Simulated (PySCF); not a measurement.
**Run report: GeN₂, frequency calculation**

GeN₂, computed with RKS-based PBE0, Ge def2-TZVP, N def2-TZVP; non-relativistic Hamiltonian; density fitting (PySCF 2.14.0).

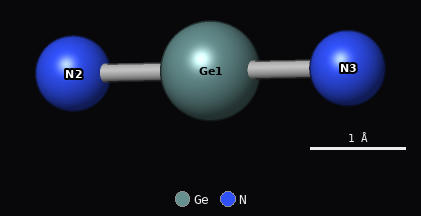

*The input geometry (ball-and-stick view, seen at a tilt; atoms are numbered from 1 in the order of the input). Sticks mark near contacts.*

Bond lengths as drawn: Ge–N 1.70 Å.

## Key numbers

- outcome: converged
- total energy: −2185.881498 hartree
- HOMO: −8.03 eV
- LUMO: −6.29 eV
- zero-point energy: 0.004615 hartree
- dipole moment: 0.00 D
- wavenumbers, lowest and highest: 128 and 877 cm⁻¹
- hardware: 2 threads of Arm Neoverse V1, 24 GiB of memory available, shared host
- wall time: 16 s (CPU time 29 s)
- peak memory: 0.93 GiB

## Remarks

Checks after the run noted: the SCF density has lower symmetry than the nuclear frame.

## Input file
```python
from pyscf import gto, scf, dft
mol = gto.M(atom='''
Ge     0.000000     0.000000     0.000000
N      1.700197     0.000000     0.000000
N     -1.700197     0.000000     0.000000''',
    basis={'Ge': 'def2-TZVP', 'N': 'def2-TZVP'},
    charge=0, spin=0)
mf = dft.RKS(mol, xc='PBE0')
mf.grids.atom_grid = (75, 302)
aux = {'Ge': 'def2-universal-JKFIT', 'N': 'def2-universal-JKFIT'}
mf = mf.density_fit(auxbasis=aux)
mf.conv_tol = 1e-09
mf.diis_space = 10
mf.max_cycle = 60
mf.verbose = 4
mf.kernel()
```

The script is an equivalent of the set-up of the self-consistent field. The run itself was carried out by a driver, which started from the orbitals of the step before it where there was one and computed the further properties.

Launch command:
```bash
OMP_NUM_THREADS=2 python axn.py task.json out
```

## Log
```
init E= -2185.88149765584
  HOMO = -0.295201005976804  LUMO = -0.231248239518838  gap/eV = 1.74024
cycle= 1 E= -2185.88149765575  delta_E= 9e-11  |g|= 2.22e-05  |ddm|= 1.98e-05
  HOMO = -0.295197001904942  LUMO = -0.231244363973953  gap/eV = 1.74024
cycle= 2 E= -2185.88149765441  delta_E= 1.34e-09  |g|= 7.61e-05  |ddm|= 5.33e-05
  HOMO = -0.295198784811934  LUMO = -0.231246089689801  gap/eV = 1.74024
cycle= 3 E= -2185.88149765526  delta_E= -8.49e-10  |g|= 4.81e-05  |ddm|= 5.6e-05
  HOMO = -0.295199738344675  LUMO = -0.231247012587129  gap/eV = 1.74024
cycle= 4 E= -2185.88149765586  delta_E= -5.98e-10  |g|= 2.5e-07  |ddm|= 2.43e-05
  HOMO = -0.295199716523246  LUMO = -0.2312469913259  gap/eV = 1.74024
cycle= 5 E= -2185.88149765586  delta_E= 9.09e-13  |g|= 1.55e-07  |ddm|= 4.85e-07
  HOMO = -0.295199738388472  LUMO = -0.231247012614052  gap/eV = 1.74024
Extra cycle  E= -2185.88149765586  delta_E= -4.55e-13  |g|= 1.7e-07  |ddm|= 3.88e-07
converged SCF energy = -2185.88149765586
```

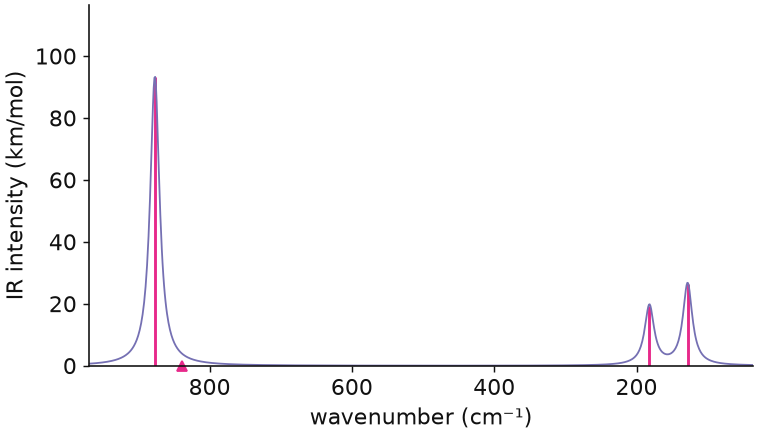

*Harmonic infrared spectrum, unscaled: sticks (degenerate modes added up, dark ones marked on the axis) with a Lorentzian envelope of 16 cm⁻¹ full width, scaled to the tallest stick.*

4 modes from 128 to 877 cm⁻¹, none imaginary. The strongest line is at 877 cm⁻¹ (93 km/mol). All modes, in cm⁻¹ (km/mol): 128 (26), 182 (19.3), 839 (0.0), 877 (93). The two bends of a linear molecule should be equal; they aren't, because the electronic state found breaks the axial symmetry.
